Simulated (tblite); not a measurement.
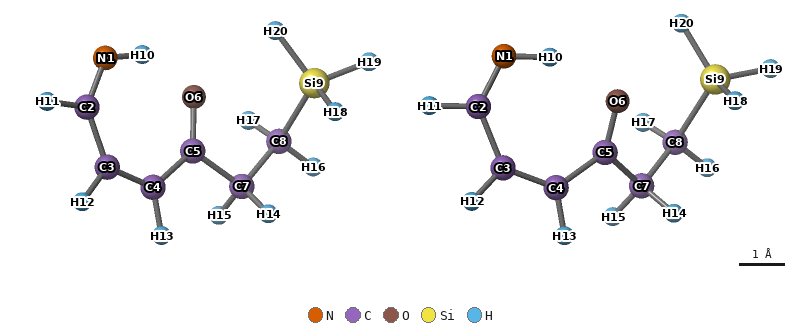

Two geometries of C6H11NOSi, drawn at one scale. One is the start of a relaxation, the other its converged end. Style: ball-and-stick. Shown at a tilt.

These are results of GFN2-xTB geometry optimisation, gas phase (tblite), not measurements. 

> Which geometry has the lower energy?

The right one is the relaxed one. The largest move after the best rigid fit is that of O6, 1.02 Å. Largest moves by element: O 1.02 Å, H 0.93 Å, C 0.44 Å, N 0.29 Å, Si 0.20 Å. Among the contacts that change: O6–Si9 2.706 → 2.571 Å, C8–Si9 1.838 → 1.915 Å, C2–C3 1.416 → 1.469 Å, C3–C4 1.306 → 1.341 Å. Bond angles that change, for instance: C2–N1–H10 124.0° → 115.7°, C4–C5–O6 131.3° → 124.3°, O6–C5–C7 114.5° → 120.9°. Among other motions, groups turn about C4–C5 by about 30°, C5–C7 by about 25°, C2–C3 by about 25°. After 199 geometry steps the energy has fallen by 15.9 kcal/mol. Cost: 1.4 s on 1 thread of Arm Neoverse V2, with other jobs on the host.
